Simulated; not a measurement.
# Metal on semiconductor: SiC/Hf

Is SiC/Hf a contact for electrons or for holes? The semiconductor is SiC zinc blende(111), undoped, with its far face capped by hydrogen, and the metal is Hf hcp(0001), in direct contact. After relaxation the nearest pair at the metal is Hf–Si at 2.87 Å, along the normal. The common net has a side of 3.097 Å, which strains the semiconductor by +0.0 % and the metal by -3.2 %, against typed lattice constants near PBE's. The first steps treat the bulk crystals alone.

Calculated with an electronic-structure code; PBE DFT, plane waves, PAW files, in the first sound run; inputs show where later runs differ.

## (1) The starting structure

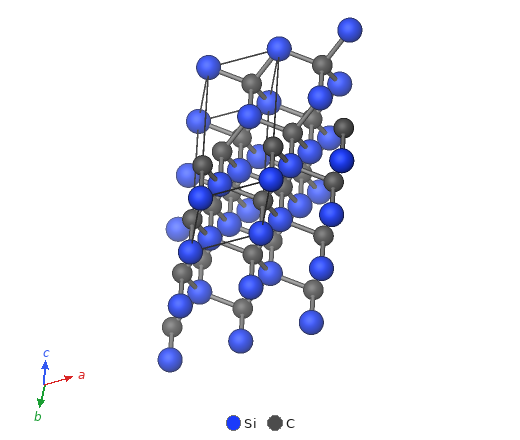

The cell as given, from a free direction (silicon blue, carbon dark grey). 2×3×1 cells are drawn. Bonds to atoms that aren't drawn are left out. Some periodic images of atoms are drawn too.

## (2) Layer spacing of the electrode, 6 atoms, electrode SiC zinc blende(111)

The electrode is held to the junction's net and relaxed along the normal; its spacing is used for the ideal lead layers.

input.yaml

```yaml
crystal:
  lattice:
    - [3.097, 0.0, 0.0]
    - [-1.5485, 2.6820806755, 0.0]
    - [0.0, 0.0, 7.5866014998]
  atoms:
    - { symbol: Si, position: [0.0, 0.0, 0.0] }
    - { symbol: C, position: [0.0, 0.0, 0.25] }
    - { symbol: Si, position: [0.3333333333, 0.6666666667, 0.3333333333] }
    - { symbol: C, position: [0.3333333333, 0.6666666667, 0.5833333333] }
    - { symbol: Si, position: [0.6666666667, 0.3333333333, 0.6666666667] }
    - { symbol: C, position: [0.6666666667, 0.3333333333, 0.9166666667] }
kpoints:
  mp_grid: { grid: [12, 12, 4] }
scf:
  occupations: { method: fermi_dirac, width: 0.1 }
  max_iter: 150
hamiltonian:
  xc: pbe
relax:
  f_tol: 0.01
  max_steps: 40
  cell: { fix: [a, b, angles] }
```

Command:

```
$ dft run input.yaml --threads 4 --pin off --max-ram 12288MiB --backend cpu --events-out ev --progress --plain --runs-dir out
```

Numbers of over 12 decimals in the logs are rounded to 6 here.

The program printed:

```text
Engine: dft, aarch64-unknown-linux-gnu
Pseudopotentials: kind: paw
Pseudopotential: Si, paw, valence charge 4, recommended cutoff 420 eV (normal), Si.paw
Pseudopotential: C, paw, valence charge 4, recommended cutoff 420 eV (normal), C.paw
Functional definition: PBE
  parameter kappa = 0.804
  parameter beta = 0.066725
  exchange = pbe_x(kappa = kappa, mu = beta*pi^2/3)
  correlation = pbe_c(beta = beta)
Crystal: 6 atoms, lattice volume = 63.017 Å³
Basis set: ecut = 420 eV, 1225 PW (Γ), exchange–correlation on 48×48×108 points (8 copies of the dense FFT grid, shifted against one another)
Bands: 18, of which v1, the nominal top of the filled ones, is band 12 counted from 1 (11 counted from 0)
Symmetry: 18 space group operations
Space group: R3m (ITA 160), of the structure as read, at distance tolerance 4.0e-5 Å
k-points: 69 of 576 (time reversal used)
Non-local potential: Si, projectors of the file, l = 0: 2, l = 1: 2, l = 2: 2
Non-local potential: C, projectors of the file, l = 0: 2, l = 1: 2, l = 2: 1
PAW form: soft (Blöchl's): semilocal exchange-correlation on the pseudo side does not see the compensation charge
PAW one-centre angular grid: Si, 110 points (default); XC on 64 Gauss nodes
PAW one-centre angular grid: C, 110 points (default); XC on 64 Gauss nodes
Initial density: superposition of atomic densities (neutral atoms: chi_scale 0, normalization atom), corrected by the library's trained network
Initial wavefunctions: pseudopotential atomic-orbital guess
Functional: x = pbe(κ = 0.804, μ = 0.219515), c = pbe(β = 0.066725)
SCF iter   1: F=—  HF=-2661.480583 eV  |F-HF|=—  |Δ(HF+E_count)|=         —  Δρ=2.38e-3  dr2=3.80e-3  ethr=1.77e-3  ⟨swp⟩=5.7  Hψ=7146  notcnv=0
preconditioner: auto → none  [insulator: Δε(μ)=1.348 eV  Ē_g=11.854 eV  σ=0.100 eV  W_gap=1.00  n_scr=4 (ndim 8)  ℏωp=22.9 eV  f_vac=0.000  D(μ)=0.00/eV (n_scr^D=0)  ε∞_Penn≈4.7]
SCF iter   2: F=—  HF=-2661.480514 eV  |F-HF|=—  |Δ(HF+E_count)|=   6.86e-5  Δρ=5.54e-4  dr2=5.85e-5  ethr=1.58e-5  ⟨swp⟩=2.3  Hψ=2590  notcnv=0
SCF iter   3: F=—  HF=-2661.480679 eV  |F-HF|=—  |Δ(HF+E_count)|=   1.65e-4  Δρ=2.58e-4  dr2=1.20e-5  ethr=2.44e-7  ⟨swp⟩=2.8  Hψ=1980  notcnv=0
iter 4 did not close the SCF: its close was put off for the readings that it lacked (scf_convergence_deferred on its scf_iter line)
SCF iter   4: F=-2661.480725 eV  HF=-2661.480725 eV  |F-HF|=1.88e-7  |Δ(HF+E_count)|=   4.61e-5  Δρ=1.36e-5  dr2=5.17e-8  ethr=5.01e-8  ⟨swp⟩=2.0  Hψ=1946  notcnv=0
iter 5 did not close the SCF: its close was put off for the readings that it lacked (scf_convergence_deferred on its scf_iter line)
SCF iter   5: F=-2661.480725 eV  HF=-2661.480725 eV  |F-HF|=7.41e-10  |Δ(HF+E_count)|=   2.12e-7  Δρ=1.49e-6  dr2=9.24e-10  ethr=2.16e-10  ⟨swp⟩=2.0  Hψ=1968  notcnv=0
SCF iter   6: F=-2661.480725 eV  HF=-2661.480725 eV  |F-HF|=3.09e-11  |Δ(HF+E_count)|=  8.72e-10  Δρ=2.40e-7  dr2=2.16e-11  ethr=3.85e-12  ⟨swp⟩=1.4  Hψ=3467  notcnv=0
SCF 1 converged in 6 iterations: F = -2661.480725 eV  dr2 = 2.16e-11
  greatest PAW one-centre occupation: 0.643 electrons in one spin orbital (limit 2), on the C atom at site 5 (counted from 0), in its partial waves of l = 0
relax step   1: F+E_penalty+E_count = -2661.48072521 eV  Δ(F+E_penalty+E_count) = +0.000e0 eV  max|allowed force component| = 6.019e-4 eV/Å  Δτ_max = 0.0000 Å  P = -0.028 GPa  Ω = 63.017 Å³  fix = [a, b, alpha, beta, gamma]  reactions: a -0.015, b -0.015 GPa  (6 SCF iters, dr2 threshold 1.00e-7 eV, accepted)
Crystal: 6 atoms, lattice volume = 63.013 Å³
Initial density: handed on by an earlier stage of this run
Initial wavefunctions: those handed on with the density
iter 1 solved again at ethr=1.37e-9 eV; its pass at ethr=3.10e-3 eV (dr2=3.29e-7 eV) is discarded
SCF iter   1: F=—  HF=-2661.480711 eV  |F-HF|=—  |Δ(HF+E_count)|=         —  Δρ=2.20e-5  dr2=3.34e-7  ethr=1.37e-9  ⟨swp⟩=2.7  Hψ=6870  notcnv=0
preconditioner: auto → none  [insulator: Δε(μ)=1.373 eV  Ē_g=11.864 eV  σ=0.100 eV  W_gap=1.00  n_scr=4 (ndim 8)  ℏωp=22.9 eV  f_vac=0.000  D(μ)=0.00/eV (n_scr^D=0)  ε∞_Penn≈4.7]
SCF iter   2: F=—  HF=-2661.480735 eV  |F-HF|=—  |Δ(HF+E_count)|=   2.39e-5  Δρ=5.92e-6  dr2=1.72e-8  ethr=1.37e-9  ⟨swp⟩=2.0  Hψ=2070  notcnv=0
iter 3 did not close the SCF: its close was put off for the readings that it lacked (scf_convergence_deferred on its scf_iter line)
SCF iter   3: F=-2661.480735 eV  HF=-2661.480735 eV  |F-HF|=8.64e-11  |Δ(HF+E_count)|=   4.45e-9  Δρ=1.91e-6  dr2=1.30e-9  ethr=7.19e-11  ⟨swp⟩=2.1  Hψ=2054  notcnv=0
iter 4 did not close the SCF: its close was put off for the readings that it lacked (scf_convergence_deferred on its scf_iter line)
SCF iter   4: F=-2661.480735 eV  HF=-2661.480735 eV  |F-HF|=1.64e-11  |Δ(HF+E_count)|=  2.50e-11  Δρ=3.09e-7  dr2=2.37e-11  ethr=5.40e-12  ⟨swp⟩=2.0  Hψ=2072  notcnv=0
iter 5 did not close the SCF: its close was put off for the readings that it lacked (scf_convergence_deferred on its scf_iter line)
SCF iter   5: F=-2661.480735 eV  HF=-2661.480735 eV  |F-HF|=9.09e-13  |Δ(HF+E_count)|=  1.86e-11  Δρ=2.91e-8  dr2=3.26e-13  ethr=1.00e-12  ⟨swp⟩=1.0  Hψ=1242  notcnv=0
iter 6 did not close the SCF: its close was put off for the readings that it lacked (scf_convergence_deferred on its scf_iter line)
SCF iter   6: F=-2661.480735 eV  HF=-2661.480735 eV  |F-HF|=4.55e-13  |Δ(HF+E_count)|=  4.55e-13  Δρ=5.73e-9  dr2=1.10e-14  ethr=1.00e-12  ⟨swp⟩=1.0  Hψ=1242  notcnv=0
SCF iter   7: F=-2661.480735 eV  HF=-2661.480735 eV  |F-HF|=0.00e0  |Δ(HF+E_count)|=  1.36e-12  Δρ=1.24e-9  dr2=7.56e-16  ethr=1.00e-12  ⟨swp⟩=1.0  Hψ=2760  notcnv=0
SCF 2 converged in 7 iterations: F = -2661.480735 eV  dr2 = 7.56e-16
relax step   2: F+E_penalty+E_count = -2661.48073472 eV  Δ(F+E_penalty+E_count) = -9.504e-6 eV  max|allowed force component| = 1.022e-3 eV/Å  Δτ_max = 0.0000 Å  P = -0.011 GPa  Ω = 63.013 Å³  energy of the carried Pulay correction = +8.637e-6 eV  fix = [a, b, alpha, beta, gamma]  reactions: a -0.010, b -0.010 GPa  (7 SCF iters, dr2 threshold 7.10e-9 eV, accepted)
Initial wavefunctions: pseudopotential atomic-orbital guess (no wavefunctions were taken with the density)
iter 1 solved again at ethr=7.88e-8 eV; its pass at ethr=3.10e-3 eV (dr2=1.89e-5 eV) is discarded
SCF iter   1: F=—  HF=-2661.480711 eV  |F-HF|=—  |Δ(HF+E_count)|=         —  Δρ=4.10e-6  dr2=4.73e-9  ethr=7.88e-8  ⟨swp⟩=3.0  Hψ=10492  notcnv=0
eigensolver tolerance schedule: the retry pair's looser diagonalisation over-reported the residual by 3996.91 of it (diagonalisation noise at 0.11 of the residual, at the tolerance the schedule requests for it); recorded, not acted on — ethr = c·dr2/N_el stays at c = 1.0e-1
SCF iter   2: F=—  HF=-2661.480735 eV  |F-HF|=—  |Δ(HF+E_count)|=   2.40e-5  Δρ=2.24e-6  dr2=1.79e-9  ethr=1.97e-11  ⟨swp⟩=3.0  Hψ=2815  notcnv=0
SCF iter   3: F=—  HF=-2661.480735 eV  |F-HF|=—  |Δ(HF+E_count)|=  2.13e-10  Δρ=1.44e-6  dr2=6.54e-10  ethr=7.44e-12  ⟨swp⟩=1.0  Hψ=1242  notcnv=0
SCF iter   4: F=—  HF=-2661.480735 eV  |F-HF|=—  |Δ(HF+E_count)|=  4.27e-11  Δρ=9.20e-7  dr2=2.44e-10  ethr=2.73e-12  ⟨swp⟩=1.0  Hψ=1242  notcnv=0
SCF iter   5: F=—  HF=-2661.480735 eV  |F-HF|=—  |Δ(HF+E_count)|=  1.82e-12  Δρ=7.00e-7  dr2=1.37e-10  ethr=1.02e-12  ⟨swp⟩=1.0  Hψ=1242  notcnv=0
SCF iter   6: F=—  HF=-2661.480735 eV  |F-HF|=—  |Δ(HF+E_count)|=  9.09e-13  Δρ=5.39e-7  dr2=8.16e-11  ethr=1.00e-12  ⟨swp⟩=1.0  Hψ=1242  notcnv=0
iter 7 did not close the SCF: its close was put off for the readings that it lacked (scf_convergence_deferred on its scf_iter line)
SCF iter   7: F=-2661.480735 eV  HF=-2661.480735 eV  |F-HF|=1.82e-12  |Δ(HF+E_count)|=  9.09e-13  Δρ=2.86e-7  dr2=2.31e-11  ethr=1.00e-12  ⟨swp⟩=1.0  Hψ=1242  notcnv=0
iter 8 did not close the SCF: its close was put off for the readings that it lacked (scf_convergence_deferred on its scf_iter line)
SCF iter   8: F=-2661.480735 eV  HF=-2661.480735 eV  |F-HF|=4.55e-13  |Δ(HF+E_count)|=  9.09e-13  Δρ=1.04e-7  dr2=3.04e-12  ethr=1.00e-12  ⟨swp⟩=1.0  Hψ=1242  notcnv=0
iter 9 did not close the SCF: its close was put off for the readings that it lacked (scf_convergence_deferred on its scf_iter line)
SCF iter   9: F=-2661.480735 eV  HF=-2661.480735 eV  |F-HF|=4.55e-13  |Δ(HF+E_count)|=  9.09e-13  Δρ=3.64e-8  dr2=3.63e-13  ethr=1.00e-12  ⟨swp⟩=1.0  Hψ=1242  notcnv=0
iter 10 did not close the SCF: its close was put off for the readings that it lacked (scf_convergence_deferred on its scf_iter line)
SCF iter  10: F=-2661.480735 eV  HF=-2661.480735 eV  |F-HF|=1.36e-12  |Δ(HF+E_count)|=  4.55e-13  Δρ=3.81e-10  dr2=8.67e-17  ethr=1.00e-12  ⟨swp⟩=1.0  Hψ=1242  notcnv=0
SCF iter  11: F=-2661.480735 eV  HF=-2661.480735 eV  |F-HF|=9.09e-13  |Δ(HF+E_count)|=  9.09e-13  Δρ=4.02e-10  dr2=8.26e-17  ethr=1.00e-12  ⟨swp⟩=1.0  Hψ=2766  notcnv=0
SCF 3 converged in 11 iterations: F = -2661.480735 eV  dr2 = 8.26e-17
relax step   3: F+E_penalty+E_count = -2661.48073472 eV  Δ(F+E_penalty+E_count) = +2.274e-12 eV  max|allowed force component| = 1.022e-3 eV/Å  Δτ_max = 0.0000 Å  P = -0.012 GPa  Ω = 63.013 Å³  fix = [a, b, alpha, beta, gamma]  reactions: a -0.011, b -0.011 GPa  stress off target by 1.37e-2 GPa on what of the cell is left free  SCF on the basis re-selected at this cell (its energy is not comparable with the rows above)  (11 SCF iters)
basis re-selected at this cell: Δ(F+E_penalty+E_count) = +2.274e-12 eV, ΔP = -0.000 GPa vs the last step (what re-selecting the basis moved, of the pressure what is left beyond the Pulay correction that the steps carried, after the strain that the cell walked since its last selection, with what the two solves' SCF thresholds leave and, on support functions, any second-order correction that the steps lacked; it is no  [...]
SCF converged after 11 iterations
Free energy (F): -2661.480735 eV
Harris-Foulkes:  -2661.480735 eV  (|F-HF|=9.09e-13)
Internal energy: -2661.480680 eV  (E = F + TS)
E sigma→0 (E₀):  -2661.480708 eV
Entropy (-TS):   -0.000054 eV (-0.009 meV/atom)
Fermi energy:    10.071551 eV
--- Per-component energies (eV) ---
  E_band       = 82.509951
  E_kinetic    = 404.742827
  E_local      = -315.956988  (includes V_loc(G=0)·N_el)
  E_nonlocal   = 154.990211
  E_hartree    = 96.611039
  E_xc         = -315.708293
  E_vxc        = -327.066085  (∫ρ·V_xc dr)
  E_paw        = -1836.062422  (= ΣΔE_a)
  E_vpaw       = -27.422126  (= ΣTr[D̂ρ^β])
  E_aug_tail   = 0.000034  (compensation charges beyond the density's cutoff)
  E_ewald      = -850.097088
  E_smearing   = -0.000054  (= −TS)
  E_closure    = 0.000000  (closes the sum)
  Σ components = -2661.480735   (vs F -2661.480735, Δ=0.00e0)
--- Forces (eV/Å), atoms counted from 1 ---
  atom   1  Si    -0.00000000     0.00000000     0.00102225
  atom   2  C      0.00000000    -0.00000000    -0.00102214
  atom   3  Si    -0.00000000     0.00000000     0.00102225
  atom   4  C      0.00000000    -0.00000000    -0.00102214
  atom   5  Si    -0.00000000     0.00000000     0.00102225
  atom   6  C      0.00000000    -0.00000000    -0.00102214
  max |Σ_I F_I| component: 3.54e-7 eV/Å
--- Stress (GPa, compression-positive) ---
       -0.010601       0.000000      -0.000000
        0.000000      -0.010601      -0.000000
       -0.000000      -0.000000      -0.013740
  P = ⅓ Tr σ = -0.0116 GPa (-0.116 kbar)
--- Relaxed structure (2 steps of the walk, 2 accepted, 1 SCFs on fresh bases) ---
  F+E_penalty+E_count = -2661.48073472 eV   max|allowed force component| = 1.022e-3 eV/Å   (the final SCF, on the basis selected at the relaxed cell)
  cell:  # Å, volume = 63.0125 Å³
    - [3.097000, 0, 0]
    - [-1.548500, 2.682081, 0]
    - [0, 0, 7.586017]
  atoms:
    - { symbol: Si, position: [0, 0, -3.873759538431512e-6] }
    - { symbol: C, position: [0, 0, 0.250004] }
    - { symbol: Si, position: [0.333333, 0.666667, 0.333329] }
    - { symbol: C, position: [0.333333, 0.666667, 0.583337] }
    - { symbol: Si, position: [0.666667, 0.333333, 0.666663] }
    - { symbol: C, position: [0.666667, 0.333333, 0.916671] }
```

Wall time 7.8 s (4 threads of Arm Neoverse V2, shared host); peak memory 0.43 GiB.

Little changed from the start: no atom moved by 0.005 Å and no cell edge by 0.1 %.

Numbers from this step:

```
free energy  : -2661.4807 eV
Fermi energy : 10.07 eV
pressure     : -0.01165 GPa
```

## (3) Layer spacing of the electrode, 2 atoms, electrode Hf hcp(0001)

System of this step: Hf. Symmetry: P6_3/mmc, No. 194, hexagonal system. Conventional cell: a = 3.097 Å, b = 3.097 Å, c = 5.164 Å, α = 90.00°, β = 90.00°, γ = 120.00°. Nearest to Hf lie 12 Hf at 3.10 to 3.14 Å.

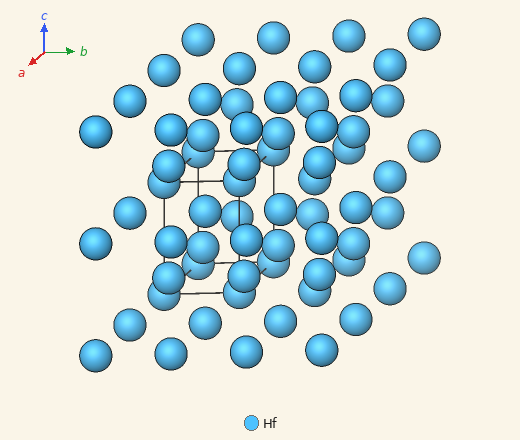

The cell of this step (hafnium blue). 3×3×2 cells are drawn. Some periodic images of atoms are drawn too.

The electrode is held to the junction's net and relaxed along the normal; its spacing is used for the ideal lead layers.

input.yaml, the sections that differ from step 2:

```yaml
crystal:
  lattice:
    - [3.097, 0.0, 0.0]
    - [-1.5485, 2.6820806755, 0.0]
    - [0.0, 0.0, 5.1637828125]
  atoms:
    - { symbol: Hf, position: [0.0, 0.0, 0.0] }
    - { symbol: Hf, position: [0.3333333333, 0.6666666667, 0.5] }
kpoints:
  mp_grid: { grid: [12, 12, 6] }
# scf, hamiltonian, relax: as in step 2
```

The program printed:

```text
[...]
Crystal: 2 atoms, lattice volume = 42.892 Å³
Basis set: ecut = 420 eV, 833 PW (Γ), exchange–correlation on 48×48×72 points (8 copies of the dense FFT grid, shifted against one another)
Bands: 32, of which v1, the nominal top of the filled ones, is band 26 counted from 1 (25 counted from 0)
Symmetry: 24 space group operations
[...]
k-points: 76 of 864
[...]
SCF iter   1: F=—  HF=-31442.681874 eV  |F-HF|=—  |Δ(HF+E_count)|=         —  Δρ=3.05e-3  dr2=1.90e-3  ethr=1.77e-3  ⟨swp⟩=4.4  Hψ=8009  notcnv=0
[...]
SCF iter   6: F=-31442.682110 eV  HF=-31442.682110 eV  |F-HF|=7.49e-10  |Δ(HF+E_count)|=   3.29e-7  Δρ=1.27e-5  dr2=3.70e-8  ethr=1.92e-10  ⟨swp⟩=5.0  Hψ=9736  notcnv=0
SCF 1 converged in 6 iterations: F = -31442.682110 eV  dr2 = 3.70e-8
[...]
relax step   1: F+E_penalty+E_count = -31442.68210953 eV  Δ(F+E_penalty+E_count) = +0.000e0 eV  max|allowed force component| = 1.203e-16 eV/Å  Δτ_max = 0.0000 Å  P = +5.771 GPa  Ω = 42.892 Å³  fix = [a, b, alpha, beta, gamma]  reactions: a +7.989, b +7.989 GPa  (6 SCF iters, dr2 threshold 1.00e-7 eV, accepted)
Crystal: 2 atoms, lattice volume = 43.425 Å³
Basis set: ecut = 420 eV, 869 PW (Γ), exchange–correlation on 48×48×72 points (8 copies of the dense FFT grid, shifted against one another)
[...]
SCF iter   5: F=-31442.682272 eV  HF=-31442.682272 eV  |F-HF|=1.37e-9  |Δ(HF+E_count)|=   3.50e-7  Δρ=9.31e-6  dr2=2.52e-8  ethr=3.85e-10  ⟨swp⟩=4.5  Hψ=9115  notcnv=0
SCF 2 converged in 5 iterations: F = -31442.682272 eV  dr2 = 2.52e-8
relax step   2: F+E_penalty+E_count = -31442.68227229 eV  Δ(F+E_penalty+E_count) = -1.628e-4 eV  max|allowed force component| = 5.227e-16 eV/Å  Δτ_max = 0.0000 Å  P = +4.279 GPa  Ω = 43.425 Å³  energy of the carried Pulay correction = -1.584e-4 eV  fix = [a, b, alpha, beta, gamma]  reactions: a +6.971, b +6.971 GPa  (5 SCF iters, dr2 threshold 2.00e-7 eV, accepted)
Crystal: 2 atoms, lattice volume = 43.184 Å³
[...]
SCF iter   4: F=-31442.683201 eV  HF=-31442.683202 eV  |F-HF|=1.09e-7  |Δ(HF+E_count)|=   1.73e-6  Δρ=2.91e-5  dr2=1.96e-7  ethr=3.85e-10  ⟨swp⟩=3.3  Hψ=11333  notcnv=0
SCF 3 converged in 4 iterations: F = -31442.683201 eV  dr2 = 1.96e-7
relax step   3: F+E_penalty+E_count = -31442.68320148 eV  Δ(F+E_penalty+E_count) = -9.292e-4 eV  max|allowed force component| = 7.401e-17 eV/Å  Δτ_max = 0.0000 Å  P = +4.942 GPa  Ω = 43.184 Å³  energy of the carried Pulay correction = -8.690e-5 eV  fix = [a, b, alpha, beta, gamma]  reactions: a +7.427, b +7.427 GPa  (4 SCF iters, dr2 threshold 2.00e-7 eV, accepted)
[...]
SCF iter   7: F=-31442.683288 eV  HF=-31442.683288 eV  |F-HF|=7.28e-12  |Δ(HF+E_count)|=    0.00e0  Δρ=1.52e-8  dr2=8.13e-14  ethr=1.00e-12  ⟨swp⟩=5.5  Hψ=11140  notcnv=0
SCF 4 converged in 7 iterations: F = -31442.683288 eV  dr2 = 8.13e-14
relax step   4: F+E_penalty+E_count = -31442.68328787 eV  Δ(F+E_penalty+E_count) = -8.639e-5 eV  max|allowed force component| = 3.238e-17 eV/Å  Δτ_max = 0.0000 Å  P = +4.942 GPa  Ω = 43.184 Å³  fix = [a, b, alpha, beta, gamma]  reactions: a +7.427, b +7.427 GPa  stress off target by 2.68e-2 GPa on what of the cell is left free  SCF on the basis re-selected at this cell (its energy is not comparable with the rows above)  (7 SCF iters)
basis re-selected at this cell: Δ(F+E_penalty+E_count) = -8.639e-5 eV, ΔP = +0.000 GPa vs the last step (what re-selecting the basis moved, of the pressure what is left beyond the Pulay correction that the steps carried, after the strain that the cell walked since its last selection, with what the two solves' SCF thresholds leave and, on support functions, any second-order correction that the steps lacked; it is no m [...]
SCF converged after 7 iterations
Free energy (F): -31442.683288 eV
[...]
Internal energy: -31442.623834 eV  (E = F + TS)
E sigma→0 (E₀):  -31442.653561 eV
Entropy (-TS):   -0.059454 eV (-29.727 meV/atom)
Fermi energy:    20.649192 eV
[...]
--- Stress (GPa, compression-positive) ---
        7.426951       0.000000       0.000000
        0.000000       7.426951       0.000000
        0.000000       0.000000      -0.026826
  P = ⅓ Tr σ = 4.9424 GPa (49.424 kbar)
--- Relaxed structure (3 steps of the walk, 3 accepted, 1 SCFs on fresh bases) ---
[...]
cell:  # Å, volume = 43.1840 Å³
    - [3.097000, 0, 0]
    - [-1.548500, 2.682081, 0]
    - [0, 0, 5.198882]
  atoms:
    - { symbol: Hf, position: [9.251858539620026e-18, -5.0885221963063406e-17, 0] }
    - { symbol: Hf, position: [0.333333, 0.666667, 0.5] }
```

Wall time 4.3 s (4 threads); peak memory 0.41 GiB.

The steps of the relaxation:

```tsv
step	energy less that of the first step (eV)	largest force component (eV/Å)	pressure (GPa)	volume (Å³)
1	0.0000	0.0000	5.77	42.89
2	-0.0002	0.0000	4.28	43.43
3	-0.0011	0.0000	4.94	43.18
4*	-0.0012	0.0000	4.94	43.18
```

Relaxation steps marked * repeat the geometry before them on a plane-wave basis chosen anew for their cell, so energy and pressure can jump there.

The run keeps the 24 symmetry operations that it works with, so distortions that break them were not tested.

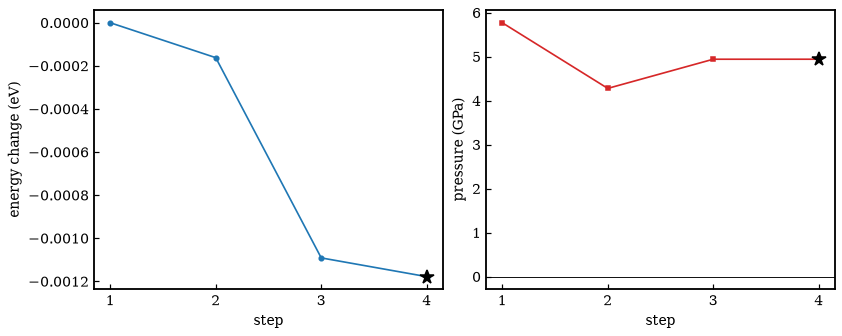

Energy and pressure along the relaxation. Stars mark steps on a basis chosen anew.

```tsv
conventional cell, symmetrised	before	after	change
a (Å)	3.097	3.097	-0.0 %
b (Å)	3.097	3.097	-0.0 %
c (Å)	5.164	5.199	+0.7 %
volume (Å³/atom)	21.45	21.59	+0.7 %
```

Final coordinates:

```
Hf
1.0
     3.09700    0.00000    0.00000
    -1.54850    2.68208    0.00000
     0.00000    0.00000    5.19888
Hf
2
Direct
  0.00000 0.00000 0.00000
  0.33333 0.66667 0.50000
```

Numbers from this step:

```yaml
free_energy: -31442.6833 eV
fermi_energy: 20.65 eV
pressure: 4.942 GPa
```

The cell grew by 0.7 % in volume.

(Continued in part 2 of 5.)

[Logs are printed without paths, hosts, clocks, repeated set-up lines and the standing remarks that a program may print on its own settings, such as how far it seeks lower states.]

[Hosts, paths, dates, database ids (printed as entryN), source tags and the programs' standing remarks are cut or masked in the printed files.]
